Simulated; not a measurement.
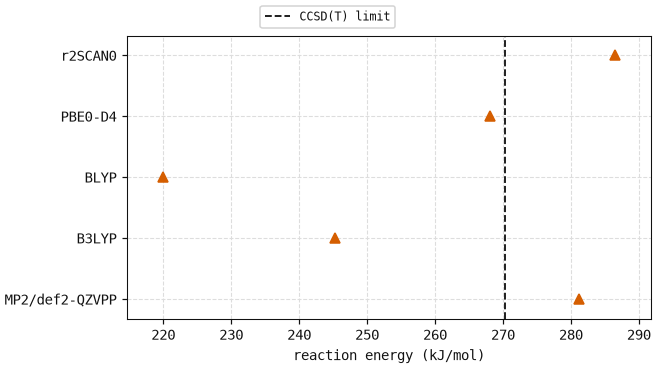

Electronic reaction energy of Si₂H₄O₃F₂ (O[SiH](O)O[SiH](F)F) → SiH₂OF₂ (O[SiH](F)F) + SiH₂O₂ (O[Si]O) [singlet] (SMILES in brackets) at several levels (functionals in def2-TZVPP unless a basis is named), isolated molecules at PBE0-D4 triple-zeta geometries, minima by their frequencies, no zero-point or thermal terms. The line is frozen-core CCSD(T) at the basis limit (MP2 extrapolated from triple and quadruple zeta, plus CCSD(T) less MP2 in a smaller set). No dispersion term is added to r2SCAN0, BLYP and B3LYP. The distance of MP2/def2-QZVPP to the limit includes basis error. The limit lies 4.3 kJ/mol from CCSD(T)/def2-TZVPP, so the line itself is uncertain by a part of that.

**What do zero-point energy and temperature add?**

Zero-point change −3.2 kJ/mol; at 298.15 K and 1 bar the CCSD(T) limit plus thermal terms gives an enthalpy of reaction of 268.0 and a free energy of 224.1 kJ/mol (harmonic PBE0-D4 modes, ideal gas).

**Give the values.**

```
         level  kJ/mol  less CCSD(T) limit
       r2SCAN0   286.4                16.2
       PBE0-D4   268.0                −2.2
          BLYP   220.0               −50.2
         B3LYP   245.3               −24.9
MP2/def2-QZVPP   281.2                10.9
 CCSD(T) limit   270.2                 0.0
```

Caveats: one conformer of each flexible molecule.
